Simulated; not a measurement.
A series of calculations on CH₂F₂OSi

Part 1: Relaxation

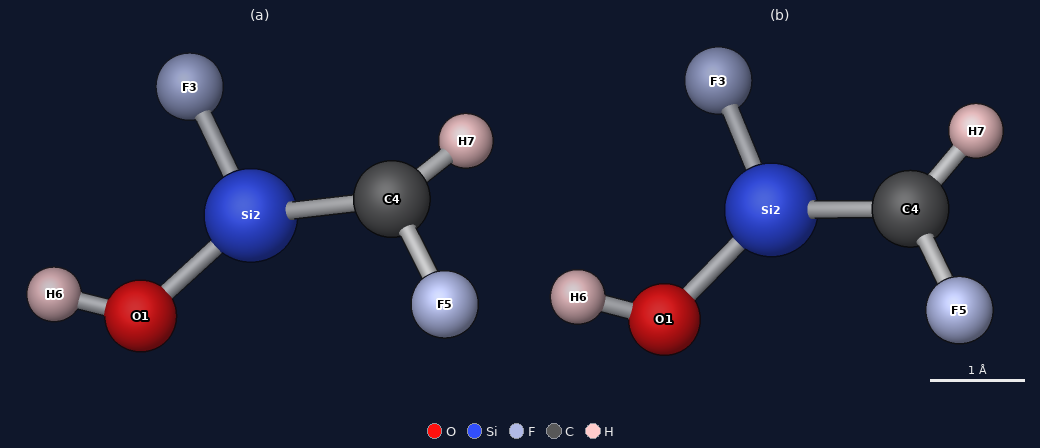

The structure of CH2F2OSi before (left) and after (right) a relaxation, at one scale.

The picture is a ball-and-stick view, seen at a tilt.

The run was meant to prepare an end point of a later path (torsion) calculation, from a guessed geometry; whether the relaxed structure still is that end point isn't judged here.

Level of theory: RKS B3LYP-D4/def2-SVP. (no spin polarisation; force threshold 0.015 eV/Å; at most 40 steps)

### Describe what moved and what it gained.

The atom that moves furthest after the best rigid fit is H7 (0.23 Å). Largest moves by element: H 0.23 Å, F 0.18 Å, C 0.16 Å, Si 0.07 Å, O 0.06 Å. Some distances before and after: Si2–C4 1.774 → 1.710 Å, O1–Si2 1.596 → 1.637 Å, C4–F5 1.378 → 1.354 Å, C4–H7 1.087 → 1.096 Å. Among the angles between lasting bonds that change: O1–Si2–C4 135.1° → 128.5°, F5–C4–H7 108.8° → 114.4°, O1–Si2–F3 105.4° → 111.0°. The energy falls by 4.76 kcal/mol in 9 geometry steps. Largest force component: 1.6 eV/Å at the start, 0.0089 eV/Å at the end. Cost: 28 s on 1 thread of Intel(R) Xeon(R) 6975P-C (Granite Rapids) (shared host), peak memory 0.18 GiB.

Part 2: Relaxation

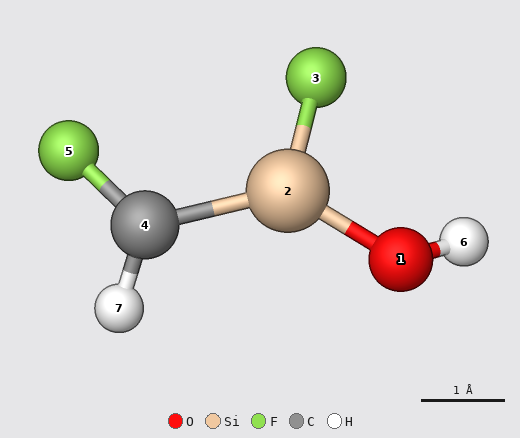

Starting structure of CH2F2OSi. A ball-and-stick model, seen at a tilt.

The run was meant to prepare an end point of a later path (torsion) calculation, from a guessed geometry; whether the relaxed structure still is that end point isn't judged here.

Level of theory: RKS B3LYP-D4/def2-SVP.

Input
```yaml
crystal:
  periodic: [false, false, false]
  atoms:
    - { symbol: O, position_ang: [-0.71147, 0.58793, 1.54805] }
    - { symbol: Si, position_ang: [0.2001, 0.00686, 0.37397] }
    - { symbol: F, position_ang: [1.16198, -1.07843, 1.07593] }
    - { symbol: C, position_ang: [0.03729, -0.14479, -1.38604] }
    - { symbol: F, position_ang: [0.79589, -1.0922, -2.03819] }
    - { symbol: H, position_ang: [-0.78379, 0.18148, 2.41418] }
    - { symbol: H, position_ang: [-0.95906, -0.1355, -1.81964] }
basis:
  gaussian: { orbitals: def2-SVP }
hamiltonian:
  xc: b3lyp
  dispersion: d4
relax:
  f_tol: 0.015
  max_steps: 40
output:
  orbitals: {}
```

Launched with:
```bash
dft run input.yaml --threads 1 --pin off --max-ram 2048MiB --backend cpu --events-out ev --progress --plain --runs-dir out
```

Question: What does the optimiser find from here?

Answer: F3 moves most after the best rigid fit: 0.32 Å. By element the largest moves are F 0.32 Å, H 0.28 Å, Si 0.28 Å, C 0.28 Å, O 0.13 Å. Among the contacts that change: Si2–C4 1.774 → 1.703 Å, O1–Si2 1.596 → 1.639 Å, C4–F5 1.378 → 1.354 Å, C4–H7 1.087 → 1.095 Å. Among the angles between lasting bonds that change: O1–Si2–C4 135.1° → 123.1°, F3–Si2–C4 115.4° → 125.4°, O1–Si2–F3 105.4° → 111.5°. Among other motions, groups turn about O1–Si2 by about 20°. Over 12 accepted moves (15 points after the start) the energy falls by 0.762 eV. Largest force component: 2.4 eV/Å at the start, 0.0038 eV/Å at the end. The line search rejected the trial steps at points 9, 11, 14 of the run, counted from 0. The run took 45 s on 1 thread of Intel(R) Xeon(R) 6975P-C (Granite Rapids) (shared host), peak memory 0.26 GiB.

The structure at the end:

```xyz
7

O    -0.6783    0.6297    1.4306
Si    0.2343   -0.2704    0.4091
F     1.4466   -0.9995    1.1867
C    -0.0681   -0.3721   -1.2634
F     0.7260   -1.0199   -2.1485
H    -0.9804    0.2344    2.2583
H    -0.9391    0.1232   -1.7046
```

After the run, drawn alike:

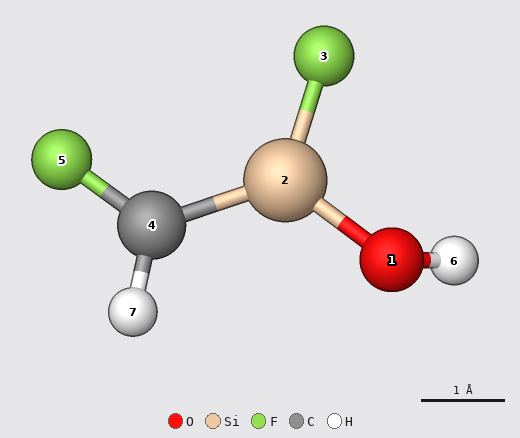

Part 3: Path

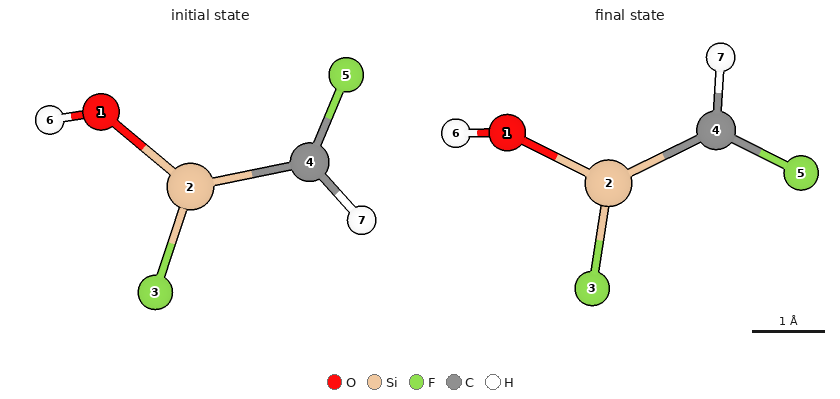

The two relaxed end points of a path for CH2F2OSi. The picture is a ball-and-stick view, seen face on.

Theory: RKS B3LYP-D4/def2-SVP.

Input file:
```yaml
crystal:
  periodic: [false, false, false]
  atoms:
    - { symbol: O, position_ang: [-0.699298, 0.642467, 1.525999] }
    - { symbol: Si, position_ang: [0.264928, -0.020085, 0.38123] }
    - { symbol: F, position_ang: [1.335872, -1.036696, 1.042488] }
    - { symbol: C, position_ang: [0.065766, -0.007415, -1.317016] }
    - { symbol: F, position_ang: [-0.854963, 0.746135, -1.962862] }
    - { symbol: H, position_ang: [-0.94631, 0.115928, 2.297382] }
    - { symbol: H, position_ang: [0.834006, -0.440344, -1.96722] }
basis:
  gaussian: { orbitals: def2-SVP }
hamiltonian:
  xc: b3lyp
  dispersion: d4
neb:
  order_check: false
  images: 9
  f_tol: 0.03
  max_iterations: 60
  initial_path: idpp
  final_atoms:
    - { symbol: O, position_ang: [-0.60135704, 0.63250543, 1.54373588] }
    - { symbol: Si, position_ang: [0.26168984, -0.12323722, 0.3730888] }
    - { symbol: F, position_ang: [1.40496817, -1.07352863, 1.00229722] }
    - { symbol: C, position_ang: [-0.01846354, 0.11531096, -1.28933346] }
    - { symbol: F, position_ang: [0.74222659, -0.41045514, -2.27867591] }
    - { symbol: H, position_ang: [-0.94515538, 0.11141127, 2.28041736] }
    - { symbol: H, position_ang: [-0.84390765, 0.74798333, -1.63152889] }
```

Run as
```bash
dft run input.yaml --threads 1 --pin off --max-ram 2048MiB --backend cpu --events-out ev --progress --plain --runs-dir out
```

> Predict the minimum-energy path and its barrier.

The barrier is about 29.9 kcal/mol in both directions, with image 5 at the top; the ends have nearly the same energy. The motion is a rotation about the Si2–C4 bond by about 180°. No bond forms or breaks between the ends. Bond angles that change up to the highest image, for instance: O1–Si2–C4 128.5° → 144.4°, Si2–C4–H7 120.3° → 109.2°. The band converged in 30 iterations, with a climbing image at the top. At the top, the vibrational analysis gives one imaginary mode (378i cm⁻¹), as a transition state must have.

Energies of the converged images:

```
image  path (Å)  E (kcal/mol)
    0      0.00           0.0
    1      0.42           1.2
    2      0.85           6.7
    3      1.27          15.4
    4      1.70          24.8
    5      2.12          29.9
    6      2.59          23.1
    7      3.06          11.4
    8      3.53           2.7
    9      4.01           0.3
   10      4.48           0.0
```

The geometry at the top of the path:

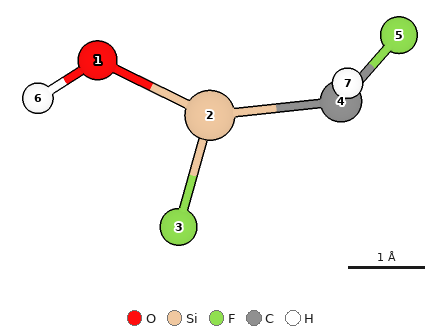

The run took 9 min on 1 thread of Intel(R) Xeon(R) 6975P-C (Granite Rapids) (shared host), peak memory 0.28 GiB.
